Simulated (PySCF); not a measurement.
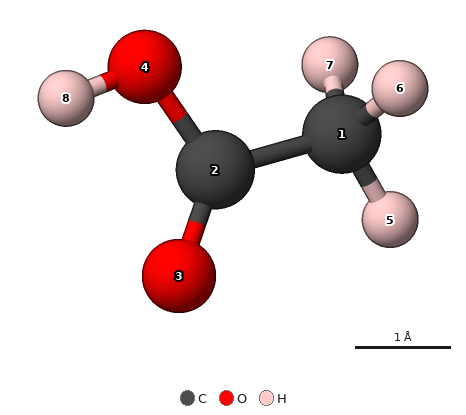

*The structure as given in the input (ball-and-stick view, seen at a tilt; atoms are numbered from 1 in the order of the input).*

Bond lengths as drawn: C–C 1.50 Å, C–H 1.10 Å, C–O 1.20 to 1.34 Å and H–O 0.97 Å.

## NMR shielding calculation, with input and output: C2H4O2

System: C2H4O2 (acetic acid), SMILES CC(=O)O.
Method: GIAO PBE0/pcSseg-1 NMR shielding, non-relativistic, IEF-PCM chloroform (PySCF 2.14.0).

The geometry comes from this level: PBE0-D3(BJ)/def2-SVP. Figures and captions count atoms from 1; the log counts them from 0 in places.

**Log**
```
coarse grid: 6824 points
cycle   1  E = -228.6379194035  dE =  5.977e-01  |g| = 8.836e-01  |ddm| = 2.375e+00
cycle   2  E = -228.4050103121  dE =  2.329e-01  |g| = 1.446e+00  |ddm| = 1.341e+00
cycle   3  E = -228.7705117931  dE = -3.655e-01  |g| = 2.130e-01  |ddm| = 9.293e-01
cycle   4  E = -228.7784872334  dE = -7.975e-03  |g| = 5.794e-02  |ddm| = 1.456e-01
cycle   5  E = -228.7789877808  dE = -5.005e-04  |g| = 1.711e-02  |ddm| = 3.626e-02
cycle   6  E = -228.7790522549  dE = -6.447e-05  |g| = 2.830e-03  |ddm| = 1.210e-02
cycle   7  E = -228.7790537517  dE = -1.497e-06  |g| = 7.469e-04  |ddm| = 1.822e-03
final grid: 66320 points
cycle   8  E = -228.8229559427  dE = -7.325e-06  |g| = 1.083e-02  |ddm| = 1.428e-02
cycle   9  E = -228.8229235631  dE =  3.238e-05  |g| = 1.729e-02  |ddm| = 1.514e-02
cycle  10  E = -228.8229763847  dE = -5.282e-05  |g| = 1.799e-03  |ddm| = 9.707e-03
cycle  11  E = -228.8229769655  dE = -5.808e-07  |g| = 2.196e-04  |ddm| = 1.044e-03
cycle  12  E = -228.8229769722  dE = -6.727e-09  |g| = 9.083e-05  |ddm| = 1.515e-04
cycle  13  E = -228.8229769740  dE = -1.803e-09  |g| = 6.113e-06  |ddm| = 6.178e-05
cycle  14  E = -228.8229769740  dE = -6.025e-12  |g| = 1.083e-06  |ddm| = 5.075e-06
```

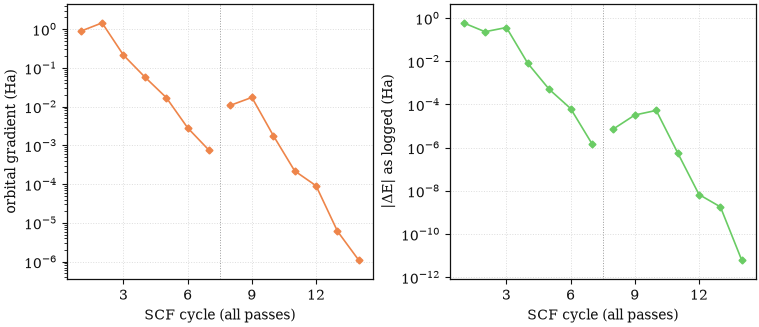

*Convergence of the self-consistent field: orbital gradient and size of the energy change against the SCF cycle. The dotted line marks the change from a coarse to the final integration grid.*

The first 7 cycles use a coarse grid, the final grid takes over at cycle 8, and the field converges after 14 cycles in all.

```
converged SCF energy = -228.8229769740

GIAO shielding tensors (ppm)
atom      isotropic    diamagn.    paramagn.     s11        s22        s33       span
  0 C      164.030     249.211     -85.181    144.662    154.921    192.506     47.844
  1 C        7.811     248.848    -241.037    -92.520     36.903     79.049    171.569
  2 O      -94.732     402.702    -497.434   -337.968   -193.755    247.528    585.496
  3 O      118.293     393.248    -274.955    -45.494    147.624    252.749    298.244
  4 H       29.544      28.715       0.829     25.624     28.096     34.911      9.287
  5 H       28.853      28.101       0.752     25.716     27.209     33.635      7.919
  6 H       28.982      28.428       0.554     25.378     27.867     33.699      8.321
  7 H       25.083      30.594      -5.511     19.963     22.230     33.056     13.092
```

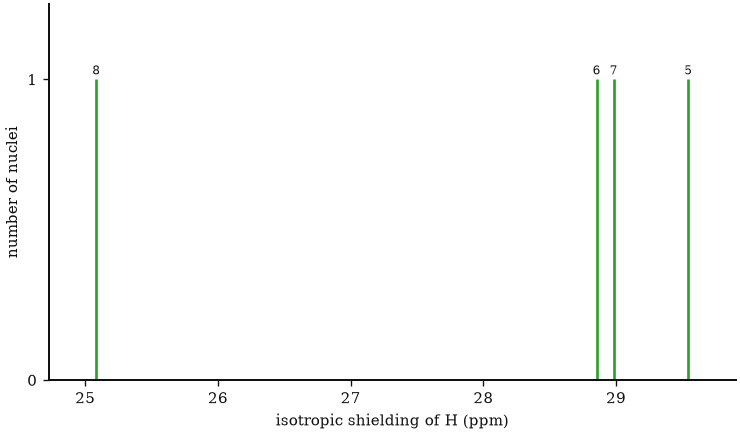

*Isotropic shieldings of the hydrogen nuclei in this fixed geometry, labelled by atom number; shielding grows to the right, so chemical shift grows to the left.*

The least shielded is H8 (25.1 ppm), the most shielded H5 (29.5 ppm).

The run was set up as follows.

**The input**
```
{"job": {"xc": "PBE0", "basis": "pcSseg-1", "solvent": "chloroform", "kind": "nmr", "pop": true}, "charge": 0, "multiplicity": 1}
C     -0.937750    -0.036919     0.195881
C      0.486366     0.305598    -0.123218
O      0.937719     1.414966    -0.223488
O      1.240664    -0.794591    -0.274039
H     -1.552840     0.868126     0.149823
H     -0.989522    -0.466803     1.207822
H     -1.314398    -0.798618    -0.500908
H      2.139839    -0.483010    -0.460174
```

The first line tells a small driver script what to run in PySCF; the rest is the geometry in Å.

Launch command:
```bash
OMP_NUM_THREADS=1 python <driver script> task.json out
```

**Results in brief**

- outcome: converged
- total energy: −228.822977 hartree
- HOMO: −8.19 eV
- LUMO: 0.32 eV
- dipole moment: 2.06 D
- isotropic shielding, C: 7.8 to 164.0 ppm
- isotropic shielding, O: −94.7 to 118.3 ppm
- isotropic shielding, H: 25.1 to 29.5 ppm
- hardware: 1 CPU thread, shared host
- wall time: 4.6 s
- peak memory: 0.43 GiB

Hardware used: one thread of Arm Neoverse V1. The machine was shared with other jobs.
